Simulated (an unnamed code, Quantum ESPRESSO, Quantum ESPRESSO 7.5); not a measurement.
**Rh chain with a O atom bridging one bond: ballistic transmission**

Wanted: the transmission near the Fermi level and the conductance of this junction: Rh chain with a O atom bridging one bond.

Main program and level: Quantum ESPRESSO 7.5; plane-wave DFT, PBE, GBRV ultrasoft pseudopotentials (cross-check by the unnamed code with PAW datasets).

## (1) Set-up

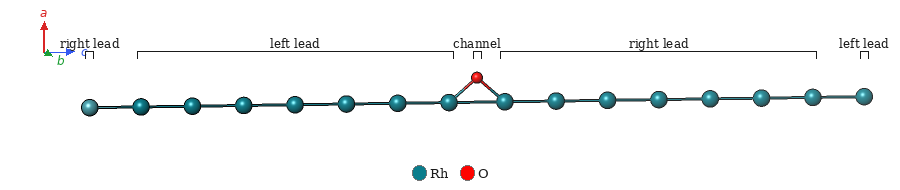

Start, viewed from the side, with the c axis across the page; rhodium blue, oxygen red. Some periodic images of atoms are drawn too.

The cell holds 15 atoms: 14 Rh and 1 O. Cell: a = 7.500 Å, b = 7.500 Å, c = 32.400 Å, α = 90.0°, β = 90.0°, γ = 90.0°. Regions: left lead, 7 atoms (7 Rh); channel, 1 atom (1 O); right lead, 7 atoms (7 Rh). Vacuum lies along a and b. The structure is stacked along c, and the current runs across the ab planes.

As a file:

```cif
data_structure
_symmetry_space_group_name_H-M 'P 1'
_symmetry_Int_Tables_number 1
_cell_length_a 7.5000
_cell_length_b 7.5000
_cell_length_c 32.4000
_cell_angle_alpha 90.000
_cell_angle_beta 90.000
_cell_angle_gamma 90.000
_cell_volume 1822.50
loop_
_atom_site_label
_atom_site_type_symbol
_atom_site_fract_x
_atom_site_fract_y
_atom_site_fract_z
_atom_site_occupancy
Rh1 Rh 0.50000 0.50000 0.00000 1
Rh2 Rh 0.50000 0.50000 0.07099 1
Rh3 Rh 0.50000 0.50000 0.14198 1
Rh4 Rh 0.50000 0.50000 0.21296 1
Rh5 Rh 0.50000 0.50000 0.28395 1
Rh6 Rh 0.50000 0.50000 0.35494 1
Rh7 Rh 0.50000 0.50000 0.42593 1
O8 O 0.64475 0.50000 0.46451 1
Rh9 Rh 0.50000 0.50000 0.50309 1
Rh10 Rh 0.50000 0.50000 0.57407 1
Rh11 Rh 0.50000 0.50000 0.64506 1
Rh12 Rh 0.50000 0.50000 0.71605 1
Rh13 Rh 0.50000 0.50000 0.78704 1
Rh14 Rh 0.50000 0.50000 0.85802 1
Rh15 Rh 0.50000 0.50000 0.92901 1
```

This run has no spin polarisation, although Rh can carry a moment. A spin-polarised state was not tried and may lie lower.

## (2) SCF with pw.x

One periodic cell holds a stretch of lead, the junction and more lead; the atoms stay as built.

scf.in reads:

```
&control
  prefix = 'scf'
  outdir = './out'
  pseudo_dir = './pseudo'
  calculation = 'scf'
  tprnfor = .true.
/
&system
  ibrav = 0
  nat = 15
  ntyp = 2
  ecutwfc = 34
  ecutrho = 170
  occupations = 'smearing'
  smearing = 'mv'
  degauss = 0.01
/
&electrons
  conv_thr = 1e-07
  mixing_beta = 0.25
  electron_maxstep = 120
  mixing_mode = 'local-TF'
/
ATOMIC_SPECIES
  Rh  102.9055  rh_pbe_v1.4.uspp.F.UPF
  O   15.9990  o_pbe_v1.2.uspp.F.UPF
CELL_PARAMETERS angstrom
  7.50000000000000 0.00000000000000 0.00000000000000
  0.00000000000000 7.50000000000000 0.00000000000000
  0.00000000000000 0.00000000000000 32.40000000000000
ATOMIC_POSITIONS crystal
  Rh  0.500000000000 0.500000000000 0.000000000000
  Rh  0.500000000000 0.500000000000 0.070987654321
  Rh  0.500000000000 0.500000000000 0.141975308642
  Rh  0.500000000000 0.500000000000 0.212962962963
  Rh  0.500000000000 0.500000000000 0.283950617284
  Rh  0.500000000000 0.500000000000 0.354938271605
  Rh  0.500000000000 0.500000000000 0.425925925926
  O   0.644745684000 0.500000000000 0.464506172840
  Rh  0.500000000000 0.500000000000 0.503086419753
  Rh  0.500000000000 0.500000000000 0.574074074074
  Rh  0.500000000000 0.500000000000 0.645061728395
  Rh  0.500000000000 0.500000000000 0.716049382716
  Rh  0.500000000000 0.500000000000 0.787037037037
  Rh  0.500000000000 0.500000000000 0.858024691358
  Rh  0.500000000000 0.500000000000 0.929012345679
K_POINTS automatic
  1 1 3 0 0 0
```

The run is started by

```console
> OMP_NUM_THREADS=1 mpirun -n 4 pw.x -nk 1 -in scf.in > scf.out
```

Log:

```text
Program PWSCF v.7.5 starts
[citation notice left out]

     Parallel version (MPI & OpenMP), running on       4 processor cores
     Number of MPI processes:                 4
     Threads/MPI process:                     1

     MPI processes distributed on     1 nodes
[...]
Current dimensions of program PWSCF are:
     Max number of different atomic species (ntypx) = 10
     Max number of k-points (npk) =  40000
     Max angular momentum in pseudopotentials (lmaxx) =  4
     Message from routine setup:
     using ibrav=0 with symmetry is DISCOURAGED, use correct ibrav instead

     R & G space division:  proc/nbgrp/npool/nimage =       4
     Subspace diagonalization in iterative solution of the eigenvalue problem:
     a serial algorithm will be used

     Parallelization info
     --------------------
     sticks:   dense  smooth     PW     G-vecs:    dense   smooth      PW
     Min         677     544    138               115079    82332   10476
     Max         678     545    139               115104    82345   10487
     Sum        2709    2177    553               460347   329347   41923

     Using Slab Decomposition

     bravais-lattice index     =            0
     lattice parameter (alat)  =      14.1729  a.u.
     unit-cell volume          =   12298.8396 (a.u.)^3
     number of atoms/cell      =           15
     number of atomic types    =            2
     number of electrons       =       216.00
     number of Kohn-Sham states=          130
     kinetic-energy cutoff     =      34.0000  Ry
     charge density cutoff     =     170.0000  Ry
     scf convergence threshold =      1.0E-07
     mixing beta               =       0.2500
     number of iterations used =            8  local-TF  mixing
     Exchange-correlation= SLA  PW   PBE  PBE
                           (   1   4   3   4   0   0   0)

     celldm(1)=  14.172946  celldm(2)=   0.000000  celldm(3)=   0.000000
     celldm(4)=   0.000000  celldm(5)=   0.000000  celldm(6)=   0.000000

     crystal axes: (cart. coord. in units of alat)
               a(1) = (   1.000000   0.000000   0.000000 )
               a(2) = (   0.000000   1.000000   0.000000 )
               a(3) = (   0.000000   0.000000   4.320000 )

     reciprocal axes: (cart. coord. in units 2 pi/alat)
               b(1) = (  1.000000  0.000000  0.000000 )
               b(2) = (  0.000000  1.000000  0.000000 )
               b(3) = (  0.000000  0.000000  0.231481 )

     PseudoPot. # 1 for Rh read from file:
     ./pseudo/rh_pbe_v1.4.uspp.F.UPF
     Pseudo is Ultrasoft + core correction, Zval = 15.0
     Generated by new atomic code, or converted to UPF format
     Using radial grid of  969 points,  7 beta functions with:
                l(1) =   0
                l(2) =   0
                l(3) =   1
                l(4) =   1
                l(5) =   2
                l(6) =   2
                l(7) =   2
     Q(r) pseudized with  8 coefficients,  rinner =    1.200   1.200   1.200
                                                       1.200   1.200

     PseudoPot. # 2 for O  read from file:
     ./pseudo/o_pbe_v1.2.uspp.F.UPF
     Pseudo is Ultrasoft + core correction, Zval =  6.0
     Generated by new atomic code, or converted to UPF format
     Using radial grid of  737 points,  5 beta functions with:
                l(1) =   0
                l(2) =   0
                l(3) =   1
                l(4) =   1
                l(5) =   2
     Q(r) pseudized with  8 coefficients,  rinner =    0.900   0.900   0.900
                                                       0.900   0.900

     atomic species   valence    mass     pseudopotential
     Rh               15.00   102.90550     Rh( 1.00)
     O                 6.00    15.99900     O ( 1.00)

      2 Sym. Ops. (no inversion) found

   Cartesian axes

     site n.     atom                  positions (alat units)
         1        Rh     tau(   1) = (   0.5000000   0.5000000   0.0000000  )
         2        Rh     tau(   2) = (   0.5000000   0.5000000   0.3066667  )
         3        Rh     tau(   3) = (   0.5000000   0.5000000   0.6133333  )
         4        Rh     tau(   4) = (   0.5000000   0.5000000   0.9200000  )
         5        Rh     tau(   5) = (   0.5000000   0.5000000   1.2266667  )
         6        Rh     tau(   6) = (   0.5000000   0.5000000   1.5333333  )
         7        Rh     tau(   7) = (   0.5000000   0.5000000   1.8400000  )
         8        O      tau(   8) = (   0.6447457   0.5000000   2.0066667  )
         9        Rh     tau(   9) = (   0.5000000   0.5000000   2.1733333  )
        10        Rh     tau(  10) = (   0.5000000   0.5000000   2.4800000  )
        11        Rh     tau(  11) = (   0.5000000   0.5000000   2.7866667  )
        12        Rh     tau(  12) = (   0.5000000   0.5000000   3.0933333  )
        13        Rh     tau(  13) = (   0.5000000   0.5000000   3.4000000  )
        14        Rh     tau(  14) = (   0.5000000   0.5000000   3.7066667  )
        15        Rh     tau(  15) = (   0.5000000   0.5000000   4.0133333  )

     number of k points=     2  Marzari-Vanderbilt smearing, width (Ry)=  0.0100
                       cart. coord. in units 2pi/alat
        k(    1) = (   0.0000000   0.0000000   0.0000000), wk =   0.6666667
        k(    2) = (   0.0000000   0.0000000   0.0771605), wk =   1.3333333

     Dense  grid:   460347 G-vectors     FFT dimensions: (  60,  60, 256)

     Smooth grid:   329347 G-vectors     FFT dimensions: (  54,  54, 240)

     Estimated max dynamical RAM per process >     765.81 MB

     Estimated total dynamical RAM >       2.99 GB

     Initial potential from superposition of free atoms

     starting charge     208.9986, renormalised to     216.0000

     negative rho (up, down):  7.613E-01 0.000E+00
     Starting wfcs are  172 randomized atomic wfcs

     total cpu time spent up to now is        4.4 secs

     per-process dynamical memory:   167.8 Mb

     Self-consistent Calculation

     iteration #  1     ecut=    34.00 Ry     beta= 0.25
     Davidson diagonalization with overlap
     ethr =  1.00E-02,  avg # of iterations =  2.0

     negative rho (up, down):  8.745E-01 0.000E+00

     total cpu time spent up to now is       14.9 secs

     total energy              =   -2425.25395566 Ry
     estimated scf accuracy    <     109.90416608 Ry

     iteration #  2     ecut=    34.00 Ry     beta= 0.25
[...]
negative rho (up, down):  1.008E+00 0.000E+00

[...]
total energy              =   -2425.64238167 Ry
     estimated scf accuracy    <       8.25386088 Ry

[...]
iteration # 11     ecut=    34.00 Ry     beta= 0.25
[...]
negative rho (up, down):  8.022E-01 0.000E+00

[...]
total energy              =   -2425.41401161 Ry
     estimated scf accuracy    <       0.06308810 Ry

     iteration # 12     ecut=    34.00 Ry     beta= 0.25
[...]
negative rho (up, down):  7.728E-01 0.000E+00

[...]
total energy              =   -2425.41297166 Ry
     estimated scf accuracy    <       0.00296679 Ry

     iteration # 13     ecut=    34.00 Ry     beta= 0.25
[...]
negative rho (up, down):  7.607E-01 0.000E+00

[...]
total energy              =   -2425.41275149 Ry
     estimated scf accuracy    <       0.00137116 Ry

     iteration # 14     ecut=    34.00 Ry     beta= 0.25
[...]
negative rho (up, down):  7.498E-01 0.000E+00

[...]
total energy              =   -2425.41247460 Ry
     estimated scf accuracy    <       0.00082043 Ry

[...]
iteration # 19     ecut=    34.00 Ry     beta= 0.25
[...]
negative rho (up, down):  7.393E-01 0.000E+00

[...]
total energy              =   -2425.41224999 Ry
     estimated scf accuracy    <       0.00008265 Ry

     iteration # 20     ecut=    34.00 Ry     beta= 0.25
[...]
negative rho (up, down):  7.394E-01 0.000E+00

[...]
total energy              =   -2425.41225620 Ry
     estimated scf accuracy    <       0.00002730 Ry

     iteration # 21     ecut=    34.00 Ry     beta= 0.25
[...]
negative rho (up, down):  7.394E-01 0.000E+00

[...]
total energy              =   -2425.41225792 Ry
     estimated scf accuracy    <       0.00000234 Ry

     iteration # 22     ecut=    34.00 Ry     beta= 0.25
[...]
negative rho (up, down):  7.394E-01 0.000E+00

[...]
total energy              =   -2425.41225822 Ry
     estimated scf accuracy    <       0.00000185 Ry

     iteration # 23     ecut=    34.00 Ry     beta= 0.25
[...]
negative rho (up, down):  7.394E-01 0.000E+00

[...]
total energy              =   -2425.41225863 Ry
     estimated scf accuracy    <       0.00000068 Ry

     iteration # 24     ecut=    34.00 Ry     beta= 0.25
[...]
negative rho (up, down):  7.394E-01 0.000E+00

[...]
total energy              =   -2425.41225870 Ry
     estimated scf accuracy    <       0.00000074 Ry

     iteration # 25     ecut=    34.00 Ry     beta= 0.25
[...]
negative rho (up, down):  7.394E-01 0.000E+00

[...]
total energy              =   -2425.41225870 Ry
     estimated scf accuracy    <       0.00000013 Ry

     iteration # 26     ecut=    34.00 Ry     beta= 0.25
[...]
negative rho (up, down):  7.394E-01 0.000E+00

[...]
End of self-consistent calculation

          k = 0.0000 0.0000 0.0000 ( 41097 PWs)   bands (ev):

   -50.3987 -49.9600 -49.7456 -49.6619 -49.5603 -49.3975 -49.2306 -49.0579
   -48.8951 -48.7045 -48.6464 -48.5323 -48.4835 -48.4644 -48.4227 -48.2673
   -48.2045 -48.1366 -47.8696 -47.8661 -47.8597 -47.8507 -47.8475 -47.8265
   -47.8102 -47.8097 -47.7709 -47.7699 -47.7516 -47.7389 -47.7379 -47.7242
   -47.7102 -47.7093 -47.6929 -47.6813 -47.6705 -47.6686 -47.6499 -47.6497
   -47.5882 -47.5877 -23.3152 -10.5626 -10.0469  -9.4771  -7.8148  -7.5968
    -7.1664  -6.7197  -6.3323  -6.0668  -6.0552  -5.9636  -5.9355  -5.7547
    -5.7122  -5.5529  -5.4559  -5.3983  -5.3883  -5.2154  -4.9036  -4.8447
    -4.7152  -4.5336  -4.1477  -4.1456  -4.0690  -4.0044  -3.8136  -3.7885
    -3.7856  -3.7436  -3.6623  -3.6552  -3.6180  -3.5997  -3.5231  -3.5207
    -3.4472  -3.3999  -3.3410  -3.3030  -3.2915  -3.2716  -3.2375  -3.1678
    -3.1493  -3.0837  -3.0784  -3.0190  -2.9557  -2.9418  -2.9384  -2.9245
    -2.8575  -2.8513  -2.8255  -2.7488  -2.7350  -2.7340  -2.6341  -2.6316
    -2.5744  -2.5686  -2.5320  -2.5296  -2.5220  -2.4428  -2.2499  -2.2406
    -2.1476  -1.9867  -1.9637  -1.8836  -1.7298  -1.5780  -1.5283  -1.5249
    -1.4999  -1.3745  -1.3305  -0.4495  -0.4107   0.4498   0.7750   0.8864
     1.0667   1.1600

          k = 0.0000 0.0000 0.0772 ( 41134 PWs)   bands (ev):

   -50.3988 -49.9605 -49.7431 -49.6710 -49.5496 -49.4087 -49.2196 -49.0670
   -48.8867 -48.7303 -48.6029 -48.5324 -48.5205 -48.4835 -48.3745 -48.2921
   -48.1921 -48.1392 -47.8691 -47.8662 -47.8593 -47.8509 -47.8477 -47.8267
   -47.8104 -47.8099 -47.7708 -47.7698 -47.7514 -47.7389 -47.7378 -47.7241
   -47.7100 -47.7094 -47.6932 -47.6816 -47.6704 -47.6687 -47.6500 -47.6496
   -47.5882 -47.5878 -23.3152 -10.5628 -10.0470  -9.4771  -7.8243  -7.5668
    -7.2082  -6.7190  -6.2056  -6.0707  -6.0661  -5.9520  -5.9498  -5.8251
    -5.7814  -5.6808  -5.5224  -5.3518  -5.2411  -5.0638  -4.9421  -4.8973
    -4.5529  -4.5068  -4.4289  -4.1660  -4.1521  -4.0348  -3.9460  -3.6953
    -3.6609  -3.6557  -3.6137  -3.6103  -3.5705  -3.5424  -3.5018  -3.4598
    -3.4236  -3.4064  -3.3415  -3.3284  -3.2821  -3.2814  -3.2635  -3.2609
    -3.1978  -3.1349  -3.1338  -3.0589  -3.0293  -3.0223  -2.9560  -2.8796
    -2.8740  -2.8074  -2.7544  -2.7158  -2.6692  -2.6660  -2.6311  -2.6125
    -2.5965  -2.5585  -2.5583  -2.5295  -2.5290  -2.3798  -2.3344  -2.2790
    -2.1835  -1.9502  -1.8783  -1.8473  -1.7897  -1.6855  -1.5876  -1.5615
    -1.4505  -1.3557  -1.1356  -0.7418  -0.1768   0.3357   0.8892   0.8992
     1.0794   1.1131

     the Fermi energy is    -2.4919 ev

!    total energy              =   -2425.41225865 Ry
     estimated scf accuracy    <       0.00000009 Ry
     smearing contrib. (-TS)   =       0.00459839 Ry
     internal energy E=F+TS    =   -2425.41685704 Ry

     The total energy is F=E-TS. E is the sum of the following terms:
     one-electron contribution =   -3395.87184489 Ry
     hartree contribution      =    1713.82573896 Ry
     xc contribution           =    -424.38189741 Ry
     ewald contribution        =    -318.98885369 Ry

     convergence has been achieved in  26 iterations

     negative rho (up, down):  7.394E-01 0.000E+00

     Forces acting on atoms (cartesian axes, Ry/au):

     atom    1 type  1   force =    -0.00035305    0.00000000    0.00794825
     atom    2 type  1   force =     0.00033396    0.00000000   -0.00779854
     atom    3 type  1   force =     0.00090717    0.00000000    0.00369923
     atom    4 type  1   force =     0.00011955    0.00000000    0.00121371
     atom    5 type  1   force =    -0.00568590    0.00000000    0.00003889
     atom    6 type  1   force =     0.01028084    0.00000000   -0.02171026
     atom    7 type  1   force =    -0.18326932    0.00000000   -0.25991475
     atom    8 type  2   force =     0.35534069    0.00000000    0.00000157
     atom    9 type  1   force =    -0.18327246    0.00000000    0.25993110
     atom   10 type  1   force =     0.01028044    0.00000000    0.02172999
     atom   11 type  1   force =    -0.00569007    0.00000000   -0.00003811
     atom   12 type  1   force =     0.00012058    0.00000000   -0.00123196
     atom   13 type  1   force =     0.00090872    0.00000000   -0.00372525
     atom   14 type  1   force =     0.00033244    0.00000000    0.00778869
     atom   15 type  1   force =    -0.00035360    0.00000000   -0.00793255

     Total force =     0.574511     Total SCF correction =     0.001000

[...]
=------------------------------------------------------------------------------=
   JOB DONE.
=------------------------------------------------------------------------------=
```

Run time: 4 min. Hardware: 4 MPI ranks of Arm Neoverse V2, shared host; peak memory 3 GiB; 16 min of CPU time.

This step gave:

- free energy: -32999.4149 eV
- Fermi energy: -2.492 eV

The program's own clock; routines nest. Time by routine:

```tsv
routine	wall time (s)	calls
PWSCF	237.1	1
electrons	230.2	1
c_bands	153.2	26
cegterg	149.5	52
h_psi	89.55	189
fftw	65.75	35582
vloc_psi	56.77	189
sum_band	42.37	26
calbec	24.8	249
newd	19.88	27
h_psi:calbec	16.16	189
add_vuspsi	15.87	189
s_psi	15.84	189
mix_rho	13.48	26
```

The run needed 26 iterations to bring the estimated error under 1e-07 Ry; the largest force on any atom, held or free, is 9.14 eV/Å.

(Part 1 of 5 ends here.)

[Logs are printed without paths, hosts, clocks, repeated set-up lines and the standing remarks that a program may print on its own settings, such as how far it seeks lower states.]

[Hosts, paths, dates, database ids (printed as entryN), source tags and the programs' standing remarks are cut or masked in the printed files.]

[Maps of the electrostatic potential energy from the unnamed code leave out the sawtooth potential of an applied field or a dipole correction, so their vacuum need not be flat; planar profiles and work functions include it.]
